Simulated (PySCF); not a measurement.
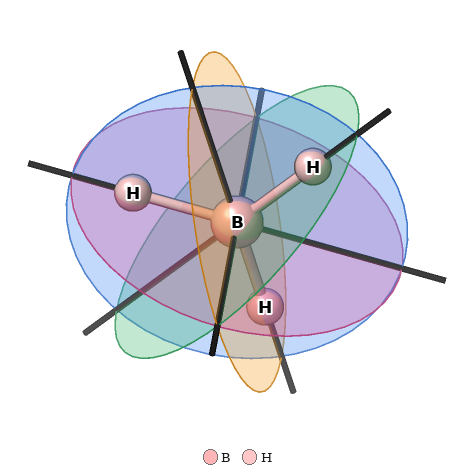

All proper rotation axes (lines) and mirror planes (discs) of the structure are drawn in. Distant atoms are faded towards the background colour. The geometry was computed by an optimisation with PBE0-D4/def2-TZVP. No frequency run is at hand to confirm it as a minimum.

What is the order of each axis, and which point group results?

Answer. It has 1 C3 axis, 3 C2 axes, 1 S3 axis and 4 mirror planes. Point group D3h. The group has 12 operations. The geometry is achiral, and symmetry forbids a dipole moment.

Timing: the PBE0-D4/def2-TZVP relaxation behind this (4 atoms in its input) needed 23 s of wall time on 4 threads of Intel Xeon at 2.5 GHz. The host was shared, so the time is rough.
